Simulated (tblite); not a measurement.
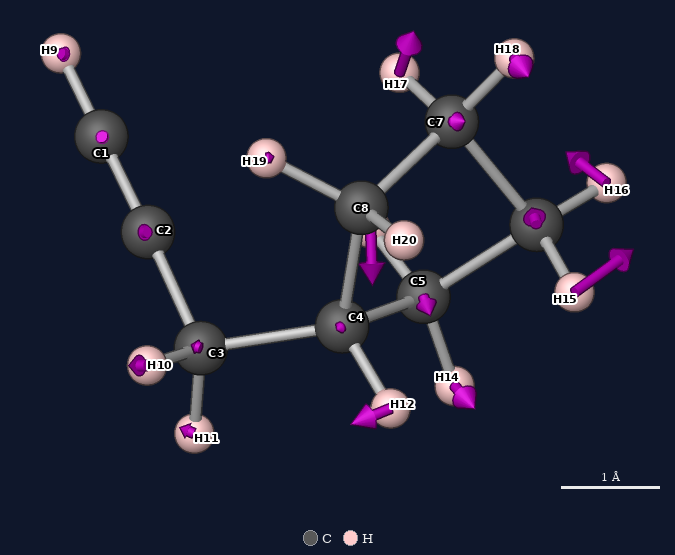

This is a relaxation of C$_{8}$H$_{12}$. The starting structure is drawn; purple arrows show the displacements, 2 times their true length. The two geometries are superimposed by the best rigid fit.

Style: ball-and-stick. Shown from a free direction.

Level of theory: GFN2-xTB geometry optimisation, gas phase in tblite 0.8.0. 

**Atoms of which element are displaced furthest, and by how much?**

Hydrogen: up to 0.47 Å, against 0.15 Å for carbon.

**What happened in the run?**

The largest move after the best rigid fit is that of an H atom, 0.47 Å. By element the largest moves are H 0.47 Å, C 0.15 Å. Some distances before and after: C–C 1.501 → 1.532 Å, C–C 1.227 → 1.197 Å, C–H 1.118 → 1.095 Å, C–H 1.066 → 1.049 Å. Bond angles that change, for instance: H–C–H 117.4° → 108.5°, C–C–H 115.2° → 107.5°, C–C–C 97.9° → 104.4°. The energy falls by 55.1 kJ/mol in 69 geometry steps. The run took 1.4 s on 1 thread of Intel(R) Xeon(R) Processor @ 2.50GHz, on a shared host.
